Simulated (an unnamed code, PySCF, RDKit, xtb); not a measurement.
# Isomers of C3H10BGeN, a sample narrowed down, part 3 of 3

A sample of isomers of C3H10BGeN is drawn. Aim: find which of them has the lowest free energy at 298.15 K, then its properties. The sample is small against all isomers, and the most stable one of this formula need not be in it.

xtb, the unnamed code and PySCF; isolated molecules. The steps go on from the part before.

**14. Electronic excitations (TD-PBE0/def2-SVPD)**

An in-house driver calls PySCF's response routines at TD-PBE0/def2-SVPD; it has no typed input.

The log of the run:

```text
coarse grid: 57976 points
cycle   1  E = -2276.0272223520  dE = -1.942e-01  |g| = 5.604e-01  |ddm| = 5.399e+00
cycle   2  E = -2275.9909451846  dE =  3.628e-02  |g| = 6.844e-01  |ddm| = 1.476e+00
cycle   3  E = -2276.0925229367  dE = -1.016e-01  |g| = 5.007e-02  |ddm| = 8.438e-01
cycle   4  E = -2276.0931655494  dE = -6.426e-04  |g| = 2.020e-02  |ddm| = 1.127e-01
cycle   5  E = -2276.0932440347  dE = -7.849e-05  |g| = 5.353e-03  |ddm| = 3.485e-02
cycle   6  E = -2276.0932514745  dE = -7.440e-06  |g| = 9.260e-04  |ddm| = 1.165e-02
final grid: 122584 points
cycle   7  E = -2276.0932646933  dE =  5.431e-08  |g| = 1.182e-03  |ddm| = 9.256e-03
cycle   8  E = -2276.0932643835  dE =  3.097e-07  |g| = 1.635e-03  |ddm| = 3.577e-03
cycle   9  E = -2276.0932650202  dE = -6.366e-07  |g| = 1.055e-04  |ddm| = 1.987e-03
cycle  10  E = -2276.0932650228  dE = -2.654e-09  |g| = 1.290e-05  |ddm| = 1.438e-04
cycle  11  E = -2276.0932650229  dE = -3.729e-11  |g| = 3.874e-06  |ddm| = 3.200e-05
converged SCF energy = -2276.0932650229

Static polarisability (au): isotropic 90.506, principal 73.809 97.754 99.955

Singlet excitations
state   eV       nm        f      main configurations
  1   5.2096    238.0   0.00417   H->L 0.99
  2   6.1066    203.0   0.02191   H->L+1 0.98
  3   6.4870    191.1   0.04700   H->L+2 0.88, H-1->L 0.08
  4   6.5377    189.6   0.01390   H-1->L 0.89, H->L+2 0.08
  5   7.1754    172.8   0.01074   H->L+3 0.88
  6   7.2958    169.9   0.02058   H-1->L+1 0.55, H-2->L+1 0.19
  7   7.3432    168.8   0.03354   H-2->L 0.36, H-2->L+1 0.22, H-3->L 0.16
  8   7.4009    167.5   0.08241   H-2->L 0.28, H-2->L+1 0.20, H-3->L 0.17

Triplet excitations (Tamm-Dancoff, eV): 4.5185 5.8567 5.9019
```

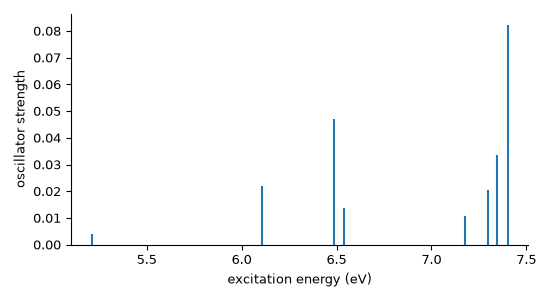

Vertical excitations as sticks.

The roots found:

```csv
excited state,energy (eV),strength
1,5.210,0.0042
2,6.107,0.0219
3,6.487,0.0470
4,6.538,0.0139
5,7.175,0.0107
6,7.296,0.0206
7,7.343,0.0335
8,7.401,0.0824
```

**15. NMR shieldings (GIAO PBE0/pcSseg-1)**

An in-house driver calls PySCF's response routines at GIAO PBE0/pcSseg-1; it has no typed input.

The log of the run:

```text
coarse grid: 57976 points
cycle   1  E = -2276.1461715480  dE = -2.158e-01  |g| = 9.348e-01  |ddm| = 3.571e+00
cycle   2  E = -2276.1002707296  dE =  4.590e-02  |g| = 9.864e-01  |ddm| = 1.133e+00
cycle   3  E = -2276.2344263019  dE = -1.342e-01  |g| = 1.062e-01  |ddm| = 7.398e-01
cycle   4  E = -2276.2369312386  dE = -2.505e-03  |g| = 3.506e-02  |ddm| = 1.175e-01
cycle   5  E = -2276.2371949254  dE = -2.637e-04  |g| = 6.479e-03  |ddm| = 3.140e-02
cycle   6  E = -2276.2372044462  dE = -9.521e-06  |g| = 1.114e-03  |ddm| = 8.632e-03
final grid: 122584 points
cycle   7  E = -2276.2372182952  dE =  3.339e-08  |g| = 1.241e-03  |ddm| = 2.966e-03
cycle   8  E = -2276.2372180874  dE =  2.078e-07  |g| = 1.555e-03  |ddm| = 2.849e-03
cycle   9  E = -2276.2372187130  dE = -6.256e-07  |g| = 7.726e-05  |ddm| = 1.494e-03
cycle  10  E = -2276.2372187143  dE = -1.347e-09  |g| = 1.682e-05  |ddm| = 1.018e-04
cycle  11  E = -2276.2372187144  dE = -6.003e-11  |g| = 3.218e-06  |ddm| = 1.366e-05
converged SCF energy = -2276.2372187144

GIAO shielding tensors (ppm)
atom      isotropic    diamagn.    paramagn.     s11        s22        s33       span
  0 C      154.758     252.413     -97.655    141.496    159.029    163.749     22.253
  1 C      155.758     245.903     -90.145    135.429    162.535    169.311     33.882
  2 C      169.384     249.768     -80.384    154.361    164.802    188.990     34.629
  3 B       44.435     194.610    -150.175      5.327     24.364    103.614     98.286
  4 Ge    1581.711    2756.570   -1174.858   1489.947   1522.523   1732.663    242.716
  5 N      146.140     313.912    -167.771     46.063    185.537    206.821    160.758
  6 H       26.520      28.901      -2.381     21.425     23.777     34.358     12.933
  7 H       26.685      29.484      -2.798     20.782     24.886     34.389     13.607
  8 H       30.599      31.046      -0.447     26.342     28.840     36.617     10.275
  9 H       30.161      30.714      -0.553     25.547     28.784     36.151     10.603
 10 H       30.043      30.537      -0.494     25.474     28.202     36.452     10.978
 11 H       29.149      28.803       0.346     23.291     27.426     36.728     13.437
 12 H       29.875      29.626       0.249     24.468     27.483     37.674     13.206
 13 H       30.464      30.501      -0.037     25.091     28.410     37.891     12.799
 14 H       27.654      29.189      -1.535     21.616     22.487     38.860     17.244
 15 H       27.526      29.101      -1.575     21.277     22.396     38.905     17.628
```

Isotropic shieldings, averaged over atoms that the bond graph makes equivalent (absolute, not shifts):

```csv
atoms,shielding (ppm)
C1,154.8
C2,155.8
C3,169.4
B4,44.4
Ge5,1581.7
N6,146.1
"H7, H8",26.60
"H9, H10",30.38
"H11, H12",29.60
"H13, H14",30.17
"H15, H16",27.59
```

**16. The cation at the same geometry (PBE0/def2-SVPD)**

Contents of input.yaml:

```yaml
crystal:
  periodic: [false, false, false]
  atoms:
    - symbol: C
      position_ang: [-0.065984, -0.624993, -1.389940]
    - symbol: C
      position_ang: [0.289557, 0.847106, -1.705721]
    - symbol: C
      position_ang: [-0.347217, 1.800714, -0.674570]
    - symbol: B
      position_ang: [0.142594, -0.929360, 0.155253]
    - symbol: Ge
      position_ang: [-0.022322, 0.925494, 1.091282]
    - symbol: "N"
      position_ang: [0.382053, -2.189544, 0.691033]
    - symbol: H
      position_ang: [0.461224, -3.027026, 0.121107]
    - symbol: H
      position_ang: [0.494112, -2.367947, 1.681562]
    - symbol: H
      position_ang: [-1.147893, -0.776664, -1.588024]
    - symbol: H
      position_ang: [0.463641, -1.326773, -2.059165]
    - symbol: H
      position_ang: [1.388432, 0.962049, -1.670386]
    - symbol: H
      position_ang: [-0.009303, 1.116824, -2.733984]
    - symbol: H
      position_ang: [0.051262, 2.823264, -0.749401]
    - symbol: H
      position_ang: [-1.438353, 1.860370, -0.828315]
    - symbol: H
      position_ang: [1.272350, 1.476281, 1.742897]
    - symbol: H
      position_ang: [-1.172413, 1.169437, 2.098625]
basis:
  gaussian: {orbitals: def2-SVPD}
total_charge: 1
magnetization: {spin_polarized: true, initial_magnetization: 1}
hamiltonian: {xc: {name: PBE0}}
```

On the command line:

```bash
$ dft run input.yaml --threads 4 --pin off --max-ram 7830MiB --events-out events.jsonl --progress --plain --runs-dir runs
```

The log of the run, shortened:

```text
Warning: RAYON_NUM_THREADS=4 ignored (pool sized by the plan → 4); use --threads N
Functional definition: PBE0
  name "PBE0"
[...]
1925 factors; their error is unknown
[...]
mean field -61926.90486928 eV, -2275.7717783824 hartree, gradient 2.6e-5 eV, S^2 0.754808; 2 other end points of the search recorded, 0 dependent functions left out
reference -61926.90490910 eV, -2275.7717798456 hartree; 36, 35 occupied and 182, 183 virtual orbitals, 1925 factors
Total energy: -61926.90490910 eV, -2275.7717798456 hartree
```

Run time: 13 s. Hardware: 4 threads of Arm Neoverse V1, shared host; peak memory 0.98 GiB.

Difference from the parent: 8.75 eV.

**17. The anion at the same geometry (PBE0/def2-SVPD)**

input.yaml, as its differences from that of step 16:

```diff
@@ -36,5 +36,11 @@
 basis:
-  gaussian: {orbitals: def2-SVPD}
-total_charge: 1
-magnetization: {spin_polarized: true, initial_magnetization: 1}
-hamiltonian: {xc: {name: PBE0}}
+  gaussian:
+    orbitals: def2-SVPD
+total_charge: -1
+magnetization:
+  spin_polarized: true
+  initial_magnetization: 1
+hamiltonian:
+  xc: pbe0
+scf:
+  lower_state_search: "off"
```

On the command line:

```bash
$ dft run input.yaml --threads 4 --pin off --max-ram 7830MiB --events-out events.jsonl --progress --plain --runs-dir runs
```

The log of the run, shortened:

```text
Warning: RAYON_NUM_THREADS=4 ignored (pool sized by the plan → 4); use --threads N
Functional definition: PBE0
  name "PBE0"
[...]
1925 factors; their error is unknown
[...]
a density is far from that of the atoms, so the factors are made again for it
2203 factors; integrals over basis functions are off by at most 1.1e-3 eV
mean field -61934.53243708 eV, -2276.0520863287 hartree, gradient 2.4e-6 eV, S^2 0.750190; 0 other end points of the search recorded, 0 dependent functions left out
reference -61934.53248396 eV, -2276.0520880518 hartree; 37, 36 occupied and 181, 182 virtual orbitals, 2203 factors
Total energy: -61934.53248396 eV, -2276.0520880518 hartree
Checks for a lower state left out: stability, starts, cluster_reference, orbital_swaps, neighbouring_geometries, increment
```

It took 17 s on 4 threads of Arm Neoverse V1, shared host; peak memory 1 GiB.

Parent less the species with the added electron: -1.12 eV. The extra electron isn't bound at this geometry, so the number measures the basis, not the molecule.

**18. The triplet at the same geometry (PBE0/def2-SVPD)**

Contents of input.yaml:

```yaml
crystal:
  periodic: [false, false, false]
  atoms:
    - {symbol: C, position_ang: [-0.065984, -0.624993, -1.389940]}
    - {symbol: C, position_ang: [0.289557, 0.847106, -1.705721]}
    - {symbol: C, position_ang: [-0.347217, 1.800714, -0.674570]}
    - {symbol: B, position_ang: [0.142594, -0.929360, 0.155253]}
    - {symbol: Ge, position_ang: [-0.022322, 0.925494, 1.091282]}
    - {symbol: "N", position_ang: [0.382053, -2.189544, 0.691033]}
    - {symbol: H, position_ang: [0.461224, -3.027026, 0.121107]}
    - {symbol: H, position_ang: [0.494112, -2.367947, 1.681562]}
    - {symbol: H, position_ang: [-1.147893, -0.776664, -1.588024]}
    - {symbol: H, position_ang: [0.463641, -1.326773, -2.059165]}
    - {symbol: H, position_ang: [1.388432, 0.962049, -1.670386]}
    - {symbol: H, position_ang: [-0.009303, 1.116824, -2.733984]}
    - {symbol: H, position_ang: [0.051262, 2.823264, -0.749401]}
    - {symbol: H, position_ang: [-1.438353, 1.860370, -0.828315]}
    - {symbol: H, position_ang: [1.272350, 1.476281, 1.742897]}
    - {symbol: H, position_ang: [-1.172413, 1.169437, 2.098625]}
basis:
  gaussian: {orbitals: def2-SVPD}
magnetization: {spin_polarized: true, initial_magnetization: 2}
hamiltonian: {xc: pbe0}
```

On the command line:

```bash
$ dft run input.yaml --threads 4 --pin off --max-ram 7830MiB --events-out events.jsonl --progress --plain --runs-dir runs
```

The log of the run, shortened:

```text
Warning: RAYON_NUM_THREADS=4 ignored (pool sized by the plan → 4); use --threads N
Functional definition: PBE0
  name "PBE0"
[...]
1925 factors; their error is unknown
[...]
mean field -61931.07761552 eV, -2275.9251239783 hartree, gradient 1.5e-5 eV, S^2 2.004397; 2 other end points of the search recorded, 0 dependent functions left out
reference -61931.07765959 eV, -2275.9251255976 hartree; 37, 35 occupied and 181, 183 virtual orbitals, 1925 factors
Total energy: -61931.07765959 eV, -2275.9251255976 hartree
```

Wall time 14 s (4 threads of Arm Neoverse V1, shared host); peak memory 1 GiB.

It lies 4.57 eV above the singlet.

**19. What came out**

What follows sums up all 3 parts.

```
                                           quantity                                                                     value
                             lowest structure found                                              N[B]1CC[CH2][GeH2]1, singlet
                                      next finalist                   B[NH][GeH2][C](=C)C, singlet, 10.4 kcal/mol higher in G
          share at equilibrium, among the finalists                                                                   100.0 %
                                             funnel  24 starts, 16 minima at GFN2-xTB, 13 screening runs, 3 relaxed, 3 ranked
                     dipole moment (PBE0/def2-SVPD)                                                                    2.30 D
                       HOMO energy (PBE0/def2-SVPD)                                                                  -6.90 eV
                       LUMO energy (PBE0/def2-SVPD)                                                                  -0.20 eV
                     HOMO–LUMO gap (PBE0/def2-SVPD)                                                                   6.70 eV
              lowest excitation (TD-PBE0/def2-SVPD)                                                       5.21 eV (f = 0.004)
       strongest of the states computed, same level                                                       7.40 eV (f = 0.082)
lowest triplet excitation, same level, Tamm-Dancoff                                                                   4.52 eV
                         vertical ionisation energy                                                                   8.75 eV
                         vertical electron affinity                        -1.12 eV (unbound: the value depends on the basis)
                      vertical triplet less singlet                                                                  +4.57 eV
```

The lowest structure found is `N[B]1CC[CH2][GeH2]1`. Among the finalists first place is clear (10.4 kcal/mol); structures outside the list aren't covered. HF/STO-3G, r2SCAN-D4/def2-SVP, B3LYP-D3(BJ)/def2-SVP, HF/def2-SVP and MP2/def2-SVP already put its bonding pattern lowest among the structures in one piece; GFN2-xTB favours the singlet BN1C[CH2][GeH2][CH2]1. 4 minima inside the window were never screened. Lowest found is not proven lowest: the search is finite, and each finalist counts with one conformer. Patterns outside the rules of the enumeration were met only by chance.
